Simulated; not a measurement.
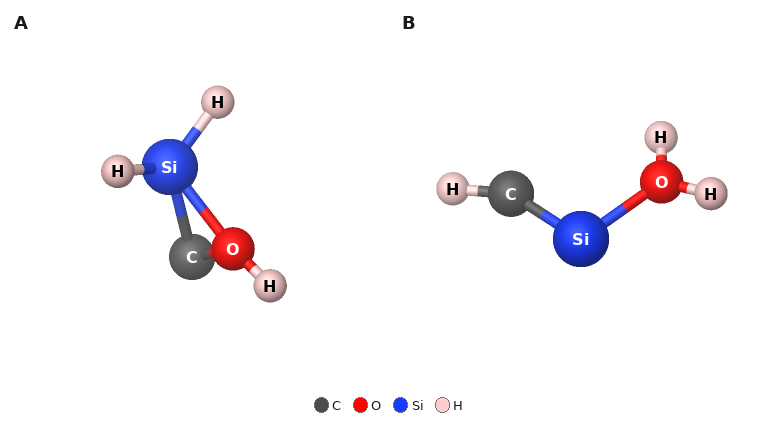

2 stationary structures of one formula. State: charge +1, singlet. Geometries: PBE0-D4/def2-TZVP. Electronic energies: r2SCAN-D4/def2-TZVPP, without zero-point energy. No frequency run is at hand to confirm each as a minimum.

**Which is lowest in energy, and by how much?**

B is lowest (Cs); A lies 13.0 kcal/mol above it (Cs).

Of two timed runs behind this (r2SCAN-D4/def2-TZVPP; inputs of 6 atoms), the shorter took 4.7 s of wall time and the longer 5.5 s, on 2 threads of AMD EPYC. The hosts were shared with other jobs. The program was a development build.
